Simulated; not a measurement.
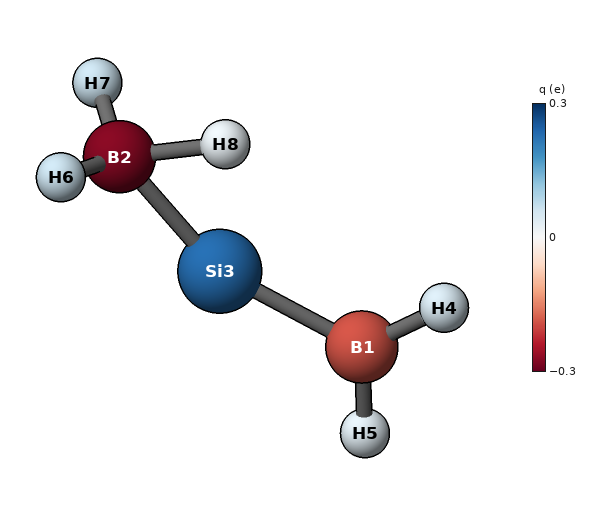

Atoms are coloured by their Mulliken charges. Charge 0, doublet. Computed geometry: PBE-D4/def2-SVP optimisation. No frequency run is at hand to confirm it as a minimum. Properties computed with UKS PBE-D4/def2-SVP.

Q: Which atom carries the highest charge (most positive or least negative)?

A: Si3 (0.23 e).

Q: And the lowest?

A: B2 (−0.27 e).

Give the Mulliken charges atom by atom.

```tsv
atom	value (e)
B1	−0.19
B2	−0.27
Si3	0.23
H4	0.05
H5	0.03
H6	0.06
H7	0.06
H8	0.02
```

Mulliken values depend strongly on the basis set and can even reverse the polarity of a bond.

Timing: the run behind this (8 atoms in its input) took 17 s (wall time) on 2 threads of Arm Neoverse V2. The host was shared, and the program was a development build.
